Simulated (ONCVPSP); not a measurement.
# Run report: Lr, pseudopotential generation (part 2 of 2)

Continued. System: lawrencium (Lr, Z = 103), core [Xe] 4f14 5d10, reference valence 5f13 6s2 6p6 6d1 7s2 7p1, valence charge 25. Method: ONCV potential, PBE, fully relativistic, made with ONCVPSP 4.0.1.

**Log (extracts), continued**
```
   n   l kap    f        eae           eps        diff
   1   0  -1  2.0000-5654.40793884
   2   0  -1  2.0000-1105.01833000
   2   1  -2  4.0000 -816.69319624
   2   1   1  2.0000-1068.29111224
   3   0  -1  2.0000 -288.91208670
   3   1  -2  4.0000 -212.74343530
   3   1   1  2.0000 -272.42252138
   3   2  -3  6.0000 -177.10275822
   3   2   2  4.0000 -188.25349231
   4   0  -1  2.0000  -78.65547197
   4   1  -2  4.0000  -54.61242512
   4   1   1  2.0000  -71.02779608
   4   2  -3  6.0000  -40.16683599
   4   2   2  4.0000  -43.01786176
   4   3  -4  8.0000  -24.08410954
   4   3   3  6.0000  -24.88987100
   5   0  -1  2.0000  -18.85199336
   5   1  -2  4.0000  -11.30719785
   5   1   1  2.0000  -15.66548868
   5   2  -3  6.0000   -6.12254159
   5   2   2  4.0000   -6.75816620
   5   3  -4  8.0000   -0.98111828   -0.98427890   -3.16E-03
   5   3   3  6.0000   -1.07879657   -1.08143824   -2.64E-03
   6   0  -1  2.0000   -3.19758584   -3.19324867    4.34E-03
   6   1  -2  4.0000   -1.54656393   -1.54266786    3.90E-03
   6   1   1  2.0000   -2.23093222   -2.23333858   -2.41E-03
   6   2  -3  0.0000   -0.55395025   -0.55395025    0.00E+00
   6   2   2  0.0000   -0.59291070   -0.59291070    0.00E+00
   7   0  -1  1.0000   -0.67102345   -0.67070265    3.21E-04
   7   1  -2  0.0000   -0.40777723   -0.40777723    0.00E+00
   7   1   1  0.0000   -0.48701023   -0.48701023    0.00E+00

    Total energies and differences
      AE_ref= -3.77849984E+04  AE_tst= -3.77847828E+04  dif=  2.16E-01
      PS_ref= -2.27823243E+02  PS_tst= -2.27608605E+02  dif=  2.15E-01
      PSP excitation error=  9.94E-04

Test configuration 4

   n   l kap    f        eae           eps        diff
   1   0  -1  2.0000-5654.01860587
   2   0  -1  2.0000-1104.62936914
   2   1  -2  4.0000 -816.30419319
   2   1   1  2.0000-1067.90190095
   3   0  -1  2.0000 -288.52375986
   3   1  -2  4.0000 -212.35513078
   3   1   1  2.0000 -272.03413355
   3   2  -3  6.0000 -176.71443973
   3   2   2  4.0000 -187.86514103
   4   0  -1  2.0000  -78.26739666
   4   1  -2  4.0000  -54.22437031
   4   1   1  2.0000  -70.63970644
   4   2  -3  6.0000  -39.77879071
   4   2   2  4.0000  -42.62980389
   4   3  -4  8.0000  -23.69608935
   4   3   3  6.0000  -24.50184556
   5   0  -1  2.0000  -18.46423034
   5   1  -2  4.0000  -10.91942617
   5   1   1  2.0000  -15.27771829
   5   2  -3  6.0000   -5.73478595
   5   2   2  4.0000   -6.37039805
   5   3  -4  8.0000   -0.59381132   -0.59415295   -3.42E-04
   5   3   3  6.0000   -0.69145416   -0.69114933    3.05E-04
   6   0  -1  2.0000   -2.81099887   -2.80451378    6.49E-03
   6   1  -2  4.0000   -1.15960109   -1.15455873    5.04E-03
   6   1   1  2.0000   -1.84440367   -1.84530080   -8.97E-04
   6   2  -3  0.0000   -0.17955031   -0.17955031    0.00E+00
   6   2   2  0.0000   -0.21462531   -0.21462531    0.00E+00
   7   0  -1  0.0000   -0.30768781   -0.30768781    0.00E+00
   7   1  -2  2.0000   -0.10223406   -0.10182892    4.05E-04
   7   1   1  1.0000   -0.15276932   -0.15256777    2.02E-04

    Total energies and differences
      AE_ref= -3.77849984E+04  AE_tst= -3.77851191E+04  dif= -1.21E-01
      PS_ref= -2.27823243E+02  PS_tst= -2.27943714E+02  dif= -1.20E-01
      PSP excitation error= -2.44E-04
```

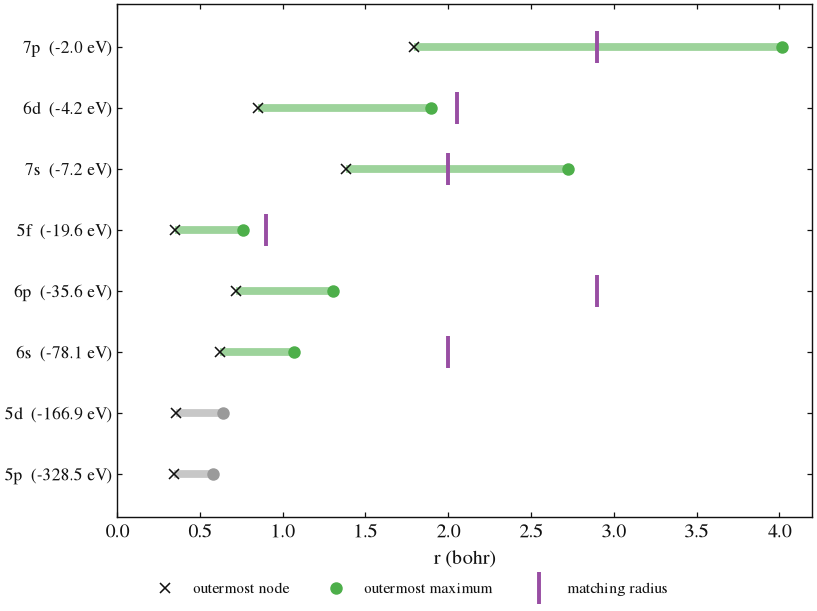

*Outer shells of the all-electron reference atom: each bar runs from the outermost node (or the nucleus) to the outermost maximum of u(r); the tick is the radius chosen for the pseudo-wave. Shells without a tick have no pseudo-wave of their own. Levels, nodes and maxima are from ld1.x, scalar-relativistic.*

- Radii against the shells: 6s: 2.00 bohr, outside the maximum; 6p: 2.90 bohr, outside the maximum; 5f: 0.90 bohr, outside the maximum; 7s: 2.00 bohr, between node and maximum; 6d: 2.05 bohr, outside the maximum; 7p: 2.90 bohr, between node and maximum.

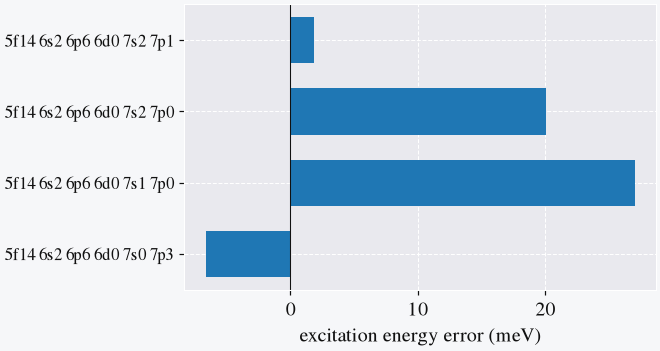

*Errors, all-electron minus pseudo, of the energies of valence configurations relative to the unpolarised reference 5f13 6s2 6p6 6d1 7s2 7p1.*

- Worst configuration: 5f14 6s2 6p6 6d0 7s1 7p0 (charge +2): the error is +27 meV on an all-electron energy of +5.87 eV relative to the reference, or 0.46 %.
- Errors in meV: 5f14 6s2 6p6 6d0 7s2 7p1: +1.9; 5f14 6s2 6p6 6d0 7s2 7p0: +20; 5f14 6s2 6p6 6d0 7s1 7p0: +27; 5f14 6s2 6p6 6d0 7s0 7p3: -6.6. The potential isn't sound: its ghost test gives GHOST(-) flagged for s at -1636.8 eV, s at -252.5 eV, p3/2 at -1005.8 eV, p3/2 at -9.8 eV, d5/2 at -499.7 eV; no localised positive-energy state flagged (the first five of each kind).

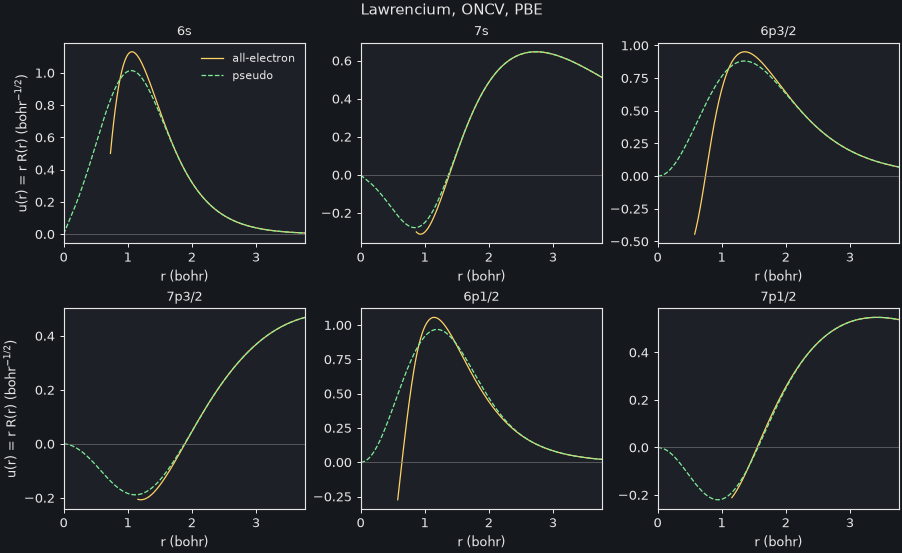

*All-electron valence functions (solid) with their pseudo partners (dashed). The innermost oscillations of some all-electron curves aren't drawn. Reference configuration 5f13 6s2 6p6 6d1 7s2 7p1.*

- Matching radii: 6s at 2.00 bohr; 7s at 2.00 bohr; 6p3/2 at 2.90 bohr; 7p3/2 at 2.90 bohr; 6p1/2 at 2.90 bohr; 7p1/2 at 2.90 bohr. The curves merge smoothly, so the plot gives these only roughly.
- Nodes of the pseudo-waves: 6s has no node; 7s has a node at about 1.4 bohr; 6p3/2 has no node; 7p3/2 has a node at about 1.9 bohr; 6p1/2 has no node; 7p1/2 has a node at about 1.6 bohr. A node in 7s, 7p3/2 and 7p1/2 is expected, since a lower shell of the same l is also in the valence and the two must stay orthogonal.
- Cutoffs needed: 313 Ha (loose) and 357 Ha (tight), as the cutoffs at which the residual kinetic energy of the hardest occupied pseudo-wave falls to 1 and 0.1 mHa per electron.

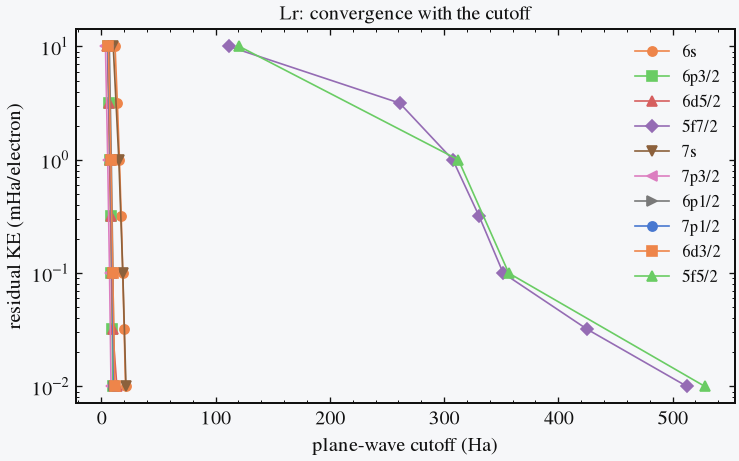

*Residual kinetic energy of the pseudo-waves (the first of each channel, and further valence shells) beyond the plane-wave cutoff, as the generator prints it.*

- Cutoffs for the occupied states: 313 Ha for 1 mHa and 357 Ha for 0.1 mHa per electron. The first is set by 5f5/2.
- Cutoffs for 1 mHa per electron: 5f5/2: 313 Ha; 5f7/2: 308 Ha; 6s: 16 Ha; 7s: 15 Ha; 6p1/2: 8.7 Ha; 6d3/2: 8.3 Ha; 7p1/2: 8.0 Ha; 6p3/2: 7.4 Ha; 6d5/2: 7.2 Ha; 7p3/2: 5.6 Ha.

**The input**
```
# ATOM AND REFERENCE CONFIGURATION
# atsym  z   nc   nv     iexc    psfile
  Lr 103.00   13    6        4      upf
#
#   n    l    f
    1    0    2.00
    2    0    2.00
    2    1    6.00
    3    0    2.00
    3    1    6.00
    3    2   10.00
    4    0    2.00
    4    1    6.00
    4    2   10.00
    4    3   14.00
    5    0    2.00
    5    1    6.00
    5    2   10.00
    5    3   13.00
    6    0    2.00
    6    1    6.00
    6    2    1.00
    7    0    2.00
    7    1    1.00
#
# PSEUDOPOTENTIAL AND OPTIMIZATION
# lmax
    3
#
#   l,   rc,      ep,       ncon, nbas, qcut
    0    2.00    0.00    4    8    7.00
    1    2.90    0.00    4    9    5.00
    2    2.05    0.00    3    7    5.50
    3    0.90    0.00    4    8   11.40
#
# LOCAL POTENTIAL
# lloc, lpopt,  rc(5),   dvloc0
    4    5    0.55    0.00
#
# VANDERBILT-KLEINMAN-BYLANDER PROJECTORs
# l, nproj, debl
    0    2    3.50
    1    2    3.70
    2    2    1.10
    3    2    1.20
#
# MODEL CORE CHARGE
# icmod, fcfact, rcfact
    0    0.00    0.00
#
# LOG DERIVATIVE ANALYSIS
# epsh1, epsh2, depsh
   -4.00    5.00    0.02
#
# OUTPUT GRID
# rlmax, drl
    6.00    0.01
#
# TEST CONFIGURATIONS
# ncnf
    4
# nvcnf
#   n    l    f
    6
    5    3   14.00
    6    0    2.00
    6    1    6.00
    6    2    0.00
    7    0    2.00
    7    1    1.00
#
    6
    5    3   14.00
    6    0    2.00
    6    1    6.00
    6    2    0.00
    7    0    2.00
    7    1    0.00
#
    6
    5    3   14.00
    6    0    2.00
    6    1    6.00
    6    2    0.00
    7    0    1.00
    7    1    0.00
#
    6
    5    3   14.00
    6    0    2.00
    6    1    6.00
    6    2    0.00
    7    0    0.00
    7    1    3.00
#
```

Run as:
```bash
oncvpspr.x < Lr.dat > Lr.out
```

**Results in brief**

- outcome: generated, with a ghost state
- cutoffs needed: 313 Ha and 357 Ha (the cutoffs at which the residual kinetic energy of the hardest occupied pseudo-wave falls to 1 and 0.1 mHa per electron)
- ghost test: GHOST(-) flagged for s at -1636.8 eV, s at -252.5 eV, p3/2 at -1005.8 eV, p3/2 at -9.8 eV, d5/2 at -499.7 eV; no localised positive-energy state flagged (the first five of each kind)
- largest excitation error: +27 meV (all-electron minus pseudo) for 5f14 6s2 6p6 6d0 7s1 7p0, out of 4 test configurations
- range over which the phases arctan(r R′/R) at the test radius agree within 0.05 rad (a looser test near the poles than one of phase shifts): s: over the whole range computed; p1/2: up to about 2.4 Ha; d5/2: up to about 3.5 Ha; d3/2: up to about 3.4 Ha; f7/2: over the whole range computed; f5/2: over the whole range computed; p3/2: not judged, the stored energies step over a narrow level
- hardware: 1 CPU thread, shared host
- wall time: 9.2 s

**Remarks**

The potential has a bound ghost state, so it can't be used as it stands.
